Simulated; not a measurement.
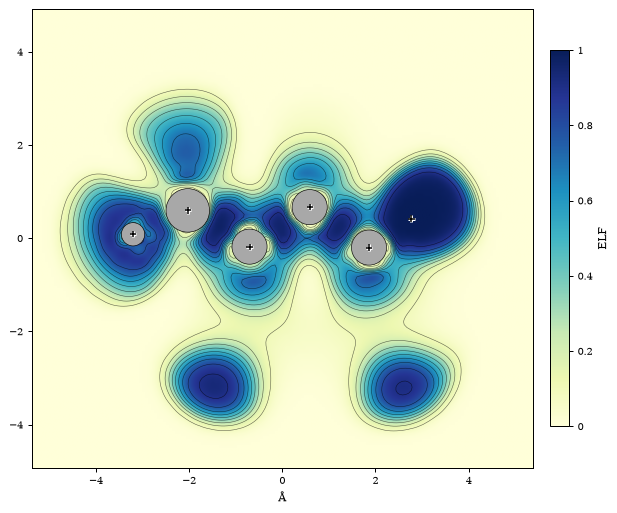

The ELF on a plane through atoms (crosses mark nuclei in the plane; grey discs cover the cores).

These are results of isolated molecule in a Gaussian basis; Kohn-Sham density functional theory, functional PBE0, not measurements.

Candidates:
A. C4H7FO3Si
B. C2H8OSi3 (SMILES C#C[SiH2]O[SiH2][SiH3])
C. C3H9BF2Si2 (SMILES FB(F)[C@H]1CC[SiH2][SiH2]1)

Question: Which system is this?

Answer: Candidate C: C3H9BF2Si2 on the plane of atoms C1, C2 and C3, which holds C, B, F and H. B–F (1.33 Å): the ELF peaks at about 0.85 between the atoms, as expected for a polar covalent bond. C–C (1.54 Å): the ELF peaks at about 0.95 between the atoms (a covalent bond).

Time and hardware: 3 timed runs behind this (inputs of 14 to 17 atoms) took 5.4 to 11 s of wall time each, on 4 threads of Arm Neoverse V1. The hosts were shared with other jobs. The program was a development build.
